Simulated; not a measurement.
# Sensitivity of the G0W0 gap of As (honeycomb bilayer)

A base run on As (honeycomb bilayer), then changed inputs.

Program: an electronic-structure code. Level of theory: G0W0 on PBE, plane waves, PAW; PAW set soft_1. Results are calculated unless marked as measured.

## (1) Starting point

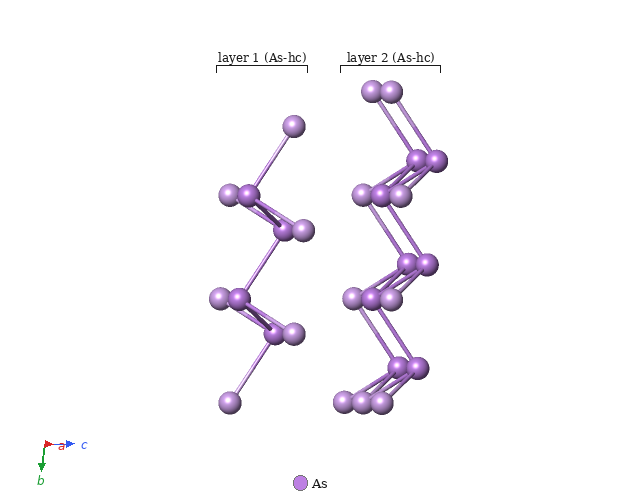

The starting structure, seen from the side, with the c axis across the page (arsenic purple). 1×2×1 cells are drawn. Some periodic images of atoms are drawn too.

The cell holds 4 atoms: 4 As. Cell: a = 3.614 Å, b = 3.614 Å, c = 34.100 Å, α = 90.0°, β = 90.0°, γ = 120.0°. Regions: layer 1 (As-hc), 2 atoms (2 As); layer 2 (As-hc), 2 atoms (2 As). Vacuum lies along c.

The structure was relaxed with PBE-D3(BJ). The runs that relaxed it are not among those shown. The Coulomb interaction is cut off across the vacuum.

## (2) The base run: 6×6×1 mesh, 568 empty bands, screening to 75 eV, PAW set soft_1 files

G0W0 replaces the xc potential by the self-energy, built once from these orbitals. Only a window of levels is corrected, while the sums run over the empty bands that the input names. This step takes PAW set soft_1 files.

File input.yaml:

```yaml
crystal:
  lattice:
    - [3.614021696, 0.0, 0.0]
    - [-1.807010848, 3.1298345985, 0.0]
    - [0.0, 0.0, 34.1]
  atoms:
    - { symbol: As, position: [0.3333333333, 0.6666666667, 0.4606872782] }
    - { symbol: As, position: [0.6666666667, 0.3333333333, 0.4201710997] }
    - { symbol: As, position: [0.0, 0.0, 0.5798289003] }
    - { symbol: As, position: [0.6666666667, 0.3333333333, 0.5394617589] }
  periodic: [true, true, false]
kpoints:
  mp_grid: { grid: [6, 6, 1] }
hamiltonian:
  xc: pbe
  pseudopotentials: { kind: paw, paw: { folder: soft_1 } }
scf:
  occupations: { method: fixed }
  convergence: { dr2_threshold: 1.0e-10 }
gw:
  n_empty_bands: 568
  ecut_chi: 75.0
  qp_bands: [v2, c2]
  qp_kpoints: band_edges
  screening: { model: contour_deformation }
```

Command:

```
> dft run input.yaml --threads 4 --pin off --max-ram 17510MiB --backend cpu --events-out ev --progress --plain --runs-dir out
```

Numbers of over 12 decimals in the logs are rounded to 6 here.

The program printed:

```text
Engine: dft, aarch64-unknown-linux-gnu
Pseudopotentials: kind: paw
Pseudopotential: As, paw, valence charge 15, recommended cutoff 420 eV (normal), soft_1/As.paw
Functional definition: PBE
  parameter kappa = 0.804
  parameter beta = 0.066725
  exchange = pbe_x(kappa = kappa, mu = beta*pi^2/3)
  correlation = pbe_c(beta = beta)
Crystal: 4 atoms, lattice volume = 385.715 Å³
Basis set: ecut = 420 eV, 7433 PW (Γ)
Bands: 36, of which v1, the nominal top of the filled ones, is band 30 counted from 1 (29 counted from 0)
Symmetry: 6 space group operations
Space group: P3m1 (ITA 156), of the structure as read, at distance tolerance 7.3e-5 Å
k-points: 7 of 36 (time reversal used)
Non-local potential: As, projectors of the file, l = 0: 2, l = 1: 2, l = 2: 3, l = 3: 1
PAW form: soft (Blöchl's): semilocal exchange-correlation on the pseudo side does not see the compensation charge
PAW one-centre angular grid: As, 590 points (default); XC on 64 Gauss nodes
Initial density: superposition of atomic densities (neutral atoms: chi_scale 0, normalization atom)
Initial wavefunctions: pseudopotential atomic-orbital guess
Functional: x = pbe(κ = 0.804, μ = 0.219515), c = pbe(β = 0.066725)
iter 1 solved again at ethr=8.92e-4 eV; its pass at ethr=3.10e-3 eV (dr2=5.35e-1 eV) is discarded
SCF iter   1: F=—  HF=-19424.538475 eV  |F-HF|=—  |Δ(HF+E_count)|=         —  Δρ=1.32e-2  dr2=5.41e-1  ethr=8.92e-4  ⟨swp⟩=1.9  Hψ=1257  notcnv=0  defer=26
preconditioner: auto → Resta (q_TF=auto, 2.001 Å⁻¹)  ε∞=1.9  [insulator: Δε(μ)=0.678 eV  Ē_g=8.934 eV  n_scr=20 (ndim 8)  ℏωp=8.5 eV  f_vac=0.726  ε∞_Penn≈1.9  vacuum switching on, ρ_ref=5.8e-3 e/Å³]
SCF iter   2: F=—  HF=-19424.488137 eV  |F-HF|=—  |Δ(HF+E_count)|=   5.03e-2  Δρ=7.10e-3  dr2=2.21e-1  ethr=8.92e-4  ⟨swp⟩=2.9  Hψ=308  notcnv=0  defer=28
SCF iter   3: F=—  HF=-19424.578293 eV  |F-HF|=—  |Δ(HF+E_count)|=   9.02e-2  Δρ=4.73e-3  dr2=1.46e0  ethr=3.69e-4  ⟨swp⟩=4.4  Hψ=459  notcnv=0  defer=28  recentre
SCF iter   4: F=—  HF=-19424.473127 eV  |F-HF|=—  |Δ(HF+E_count)|=   1.05e-1  Δρ=1.25e-3  dr2=5.44e-2  ethr=3.69e-4  ⟨swp⟩=4.4  Hψ=370  notcnv=0  defer=28
SCF iter   5: F=—  HF=-19424.468142 eV  |F-HF|=—  |Δ(HF+E_count)|=   4.98e-3  Δρ=6.22e-4  dr2=1.49e-3  ethr=9.06e-5  ⟨swp⟩=3.0  Hψ=361  notcnv=0  defer=28
SCF iter   6: F=—  HF=-19424.468559 eV  |F-HF|=—  |Δ(HF+E_count)|=   4.17e-4  Δρ=2.12e-4  dr2=1.50e-4  ethr=2.48e-6  ⟨swp⟩=3.0  Hψ=352  notcnv=0  defer=28
SCF iter   7: F=—  HF=-19424.468660 eV  |F-HF|=—  |Δ(HF+E_count)|=   1.01e-4  Δρ=4.01e-5  dr2=7.81e-6  ethr=2.50e-7  ⟨swp⟩=3.0  Hψ=352  notcnv=0  defer=28
SCF iter   8: F=—  HF=-19424.468666 eV  |F-HF|=—  |Δ(HF+E_count)|=   6.33e-6  Δρ=1.37e-5  dr2=7.56e-7  ethr=1.30e-8  ⟨swp⟩=3.3  Hψ=427  notcnv=0  defer=28
[...]
k-point 1: bands = [... 26 lower, -6.3015, -6.2579, -5.9786, -4.7343, -3.1809, -2.8471, -1.5878 (-1.5878°), -1.2454 (-1.2454°), ... 2 higher]
  k-point 2: bands = [... 26 lower, -7.1474, -6.8303, -6.4706, -5.9410, -4.1155, -3.0224, -1.6309, -1.4100, ... 2 higher]
  k-point 6: bands = [... 26 lower, -8.1280, -7.5696, -7.3507, -6.7661, -3.6002, -3.2234, -1.4323, -0.5178, ... 2 higher]
  ° read free of the cell's end (the report's vacuum.weakly_bound_levels)
--- G₀W₀: contour deformation, 7 samples at zero and on the imaginary axis and 2 off it, 36 q-points, 568 empty bands' worth ---
  eigenvalues of the whole cell's RPA ε∞ on this k-mesh (on a slab, of 1 + 4πα/V) = 1.2226, 5.4533, 5.4533; static W/v taken at q = 0 is 0.376049
  band pass: the eigensolver left bands unlocked in 1 slot; of largest residual, k=6: 1 band unlocked, the lowest band 602 (counted from 1), max residual 7.00e-5 eV over all its bands; `*` marks the rows of those k-points, and any row can be off: every row's sums read bands of every k-point
  gw.qp_kpoints: band_edges: 5 of 7 stored k-points solved, in 1 pass; an edge of the gap read off the rows below is read off those points alone
    valence top: of the k-points left out ik 4 came nearest to being solved in a further pass, in band 30 (counted from 1, as in the quasiparticle table): it holds the edge there only if its correction is more favourable than any solved in that band by at least 0.618 eV; those differ by 0.119 eV
    conduction bottom: of the k-points left out ik 5 came nearest to being solved in a further pass, in band 31 (counted from 1, as in the quasiparticle table): it holds the edge there only if its correction is more favourable than any solved in that band by at least 1.071 eV; those differ by 0.268 eV
    ik  band        ε_KS         Σx   Σc(E_QP)       V_xc       Z   E_QP_lin       E_QP  E_QP is
     0    29     -5.3575   -16.3153     0.9913   -14.9614  0.7369    -5.7246    -5.7201  root
     0    30     -4.7912   -13.7074     0.3883   -13.0147  0.7345    -5.0977    -5.0955  root
     0    31     -3.5974   -10.4591    -3.4081   -14.3243  0.7462    -3.1340    -3.1403  root
     0    32     -2.4814   -10.5244    -3.6268   -14.5509  0.7340    -2.0746    -2.0818  root
     1    29     -5.9786   -16.1722     1.1958   -14.5868  0.7300    -6.3719    -6.3681  root
     1    30     -4.7343   -14.8345     0.6397   -13.8628  0.7314    -5.0690    -5.0663  root
     1    31     -3.1809    -9.4921    -3.4603   -13.3031  0.7342    -2.8269    -2.8303  root
     1    32     -2.8471    -9.1753    -3.4417   -12.9354  0.7359    -2.5253    -2.5288  root
[...]
3    29     -7.1476   -15.1391     1.7638   -12.9271  0.6991    -7.6036    -7.5958  root
     3    30     -6.6194   -15.1520     1.5080   -13.2207  0.7088    -7.0498    -7.0428  root
     3    31     -3.7179    -8.8743    -3.3391   -12.4809  0.7416    -3.4496    -3.4504  root
     3    32     -3.4609    -8.4148    -3.4165   -12.0654  0.7457    -3.2237    -3.2268  root
     6    29     -7.3507   -15.6160     2.0201   -13.1415  0.6878    -7.8130    -7.8051  root *
     6    30     -6.7661   -15.8219     1.6953   -13.7062  0.7078    -7.1937    -7.1865  root *
     6    31     -3.6002    -7.8323    -3.2814   -11.3033  0.7357    -3.4117    -3.4107  root *
     6    32     -3.2234    -8.1447    -3.3963   -11.7877  0.7369    -2.9755    -2.9768  root *
[key lines of the parts left out:]
SCF converged after 15 iterations
Free energy (F): -19424.468667 eV
Fermi energy:    -4.734271 eV
```

Run time: 11 min. Hardware: 4 threads of Arm Neoverse V1, shared host; peak memory 7 GiB; 44 min of CPU time.

In the SCF lines HF is the Harris–Foulkes energy and dr2 the Hartree energy of the density residual, in eV; the loop may stop once dr2 is under the threshold and the program's other checks hold. Hψ counts applications of the Hamiltonian.

This step gave:

```
bands summed                                 : 598
plane waves in the screening matrix          : 607
q-points in the mesh                         : 36
G0W0 gap on the mesh                         : 1.199 eV
k of the valence top                         : 0, 0.1667, 0
k of the conduction bottom                   : 0, 0.3333, 0
starting gap on the mesh                     : 0.6188 eV
Z at the valence top                         : 0.7314
Z at the conduction bottom                   : 0.7452
least direct G0W0 gap on the computed points : 1.955 eV
```

The gap on the mesh goes from 0.62 eV to 1.20 eV, a correction of +0.58 eV. Between the two edge states, bare exchange in place of the xc potential would open the gap by 4.36 eV, and correlation takes back 3.78 eV.

## (3) Variant: wavefunction cutoff

input.yaml, the sections that differ from step 2:

```yaml
kpoints:
  mp_grid: { grid: [3, 3, 1] }
scf:
  occupations: { method: fixed }
gw:
  n_empty_bands: 875
  ecut_chi: 100
  qp_bands: [v2, c2]
  qp_kpoints: band_edges
  screening: { model: contour_deformation }
basis:
  ecutwfc: 700
# crystal, hamiltonian: as in step 2
```

The program printed:

```text
Engine: dft, aarch64-unknown-linux-gnu
Pseudopotentials: kind: paw
Pseudopotential: As, paw, valence charge 15, recommended cutoff 420 eV (normal), soft_1/As.paw
Functional definition: PBE
  parameter kappa = 0.804
  parameter beta = 0.066725
  exchange = pbe_x(kappa = kappa, mu = beta*pi^2/3)
  correlation = pbe_c(beta = beta)
Crystal: 4 atoms, lattice volume = 385.715 Å³
Basis set: ecut = 700 eV, 16245 PW (Γ)
Bands: 36, of which v1, the nominal top of the filled ones, is band 30 counted from 1 (29 counted from 0)
Symmetry: 6 space group operations
Space group: P3m1 (ITA 156), of the structure as read, at distance tolerance 7.3e-5 Å
k-points: 3 of 9 (time reversal used)
Non-local potential: As, projectors of the file, l = 0: 2, l = 1: 2, l = 2: 3, l = 3: 1
PAW form: soft (Blöchl's): semilocal exchange-correlation on the pseudo side does not see the compensation charge
PAW one-centre angular grid: As, 590 points (default); XC on 64 Gauss nodes
Initial density: superposition of atomic densities (neutral atoms: chi_scale 0, normalization atom)
Initial wavefunctions: pseudopotential atomic-orbital guess
Functional: x = pbe(κ = 0.804, μ = 0.219515), c = pbe(β = 0.066725)
iter 1 solved again at ethr=1.11e-3 eV; its pass at ethr=3.10e-3 eV (dr2=6.63e-1 eV) is discarded
SCF iter   1: F=—  HF=-19423.852500 eV  |F-HF|=—  |Δ(HF+E_count)|=         —  Δρ=1.41e-2  dr2=6.70e-1  ethr=1.11e-3  ⟨swp⟩=1.7  Hψ=533  notcnv=0  defer=10
preconditioner: auto → Resta (q_TF=auto, 2.001 Å⁻¹)  ε∞=1.9  [insulator: Δε(μ)=0.702 eV  Ē_g=8.821 eV  n_scr=20 (ndim 8)  ℏωp=8.5 eV  f_vac=0.726  ε∞_Penn≈1.9  vacuum switching on, ρ_ref=5.6e-3 e/Å³]
[...]
NSCF: frozen V_eff on 3 k-points
G₀W₀ screening: q 1/3
G₀W₀ screening: q 2/3
G₀W₀ screening: q 3/3
WARN: the run was ended behind the SCF: a stop after 2 completed screening wavevectors. The result of record stands; what else was asked for is given out only as far as it was finished by then, or is formed of that. The run will not end as completed
SCF converged after 10 iterations
Free energy (F): -19423.761566 eV
Harris-Foulkes:  -19423.761566 eV  (|F-HF|=5.03e-9)
Internal energy: -19423.761566 eV  (E = F + TS)
E sigma→0 (E₀):  -19423.761566 eV
Fermi energy:    -4.686810 eV
--- Per-component energies (eV) ---
  E_band       = -1820.214813
  E_kinetic    = 387.751930
  E_local      = -181211.296305  (includes V_loc(G=0)·N_el)
  E_nonlocal   = -1571.528033
  E_hartree    = 90658.782102
  E_xc         = -280.334988
  E_vxc        = -292.991167  (∫ρ·V_xc dr)
  E_paw        = -8053.841430  (= ΣΔE_a)
  E_vpaw       = -449.708187  (= ΣTr[D̂ρ^β])
  E_aug_tail   = 0.000020  (compensation charges beyond the density's cutoff)
  E_ewald      = 80646.705138
  E_smearing   = -0.000000  (= −TS)
  E_closure    = 0.000000  (closes the sum)
  Σ components = -19423.761566   (vs F -19423.761566, Δ=0.00e0)
--- Band table (eV) ---
  k-point 0: bands = [... 26 lower, -5.4284, -5.2102, -5.2102, -4.6868, -3.4719, -2.3571, -1.9883, -1.9883, ... 2 higher]
  k-point 1: bands = [... 26 lower, -7.0117, -6.6880, -6.3610, -5.8229, -3.9953, -2.8962, -1.5201, -1.2891, ... 2 higher]
  k-point 2: bands = [... 26 lower, -8.0127, -7.4634, -7.2210, -6.6487, -3.4879, -3.1006, -1.3269, -0.4217, ... 2 higher]
Error: SIGTERM received: cancelled by the caller after 2 completed screening wavevectors, in an analysis behind the self-consistent cycle: that cycle's result was reported, and what else the deck asks for behind it is given out only as far as it was finished by then, or is formed of that: a new run makes the rest, from the state that this one saved, where it saved one
```

Run time: 8.4 min. Hardware: 4 threads; peak memory 13 GiB.

Against the base:

```csv
setting,base,variant
mesh,6×6×1,3×3×1
empty bands,568,875
screening cutoff (eV),75.0,100
typed cutoff,-,700
```

The run was cut off at the time limit after its SCF cycle had converged; no result of it is taken.

The program's message: “Error: SIGTERM received: cancelled by the caller after 2 completed screening wavevectors, in an analysis behind the self-consistent cycle: that cycle's result was reported, and what else the deck asks …”

## (4) Summary of results

```yaml
base: 1.20 eV, 11 min
wavefunction_cutoff: timeout, 8.4 min
```

What this shows: Wavefunction cutoff: the run ended as timeout. All runs here use a coarse mesh and modest cutoffs; they test settings and are not final values. The mesh in the plane is coarse for a sheet; gap and any exciton binding can still move on denser ones. The many-body steps are scalar-relativistic: spin-orbit coupling is not in them.

[Paths, hosts, dates, memory and timing lines, banners, echoed tables and standing remarks are left out of the program output.]

[Logs are printed without paths, hosts, clocks, repeated set-up lines and the standing remarks that a program may print on its own settings, such as how far it seeks lower states.]

[Runs of the session that timed out or met a known fault of the program may be left out.]

[Cells called generated may have been cut or substituted from an entry of the Crystallography Open Database or the Materials Project.]

[Hosts, paths, dates, database ids (printed as entryN), source tags and the programs' standing remarks are cut or masked in the printed files.]
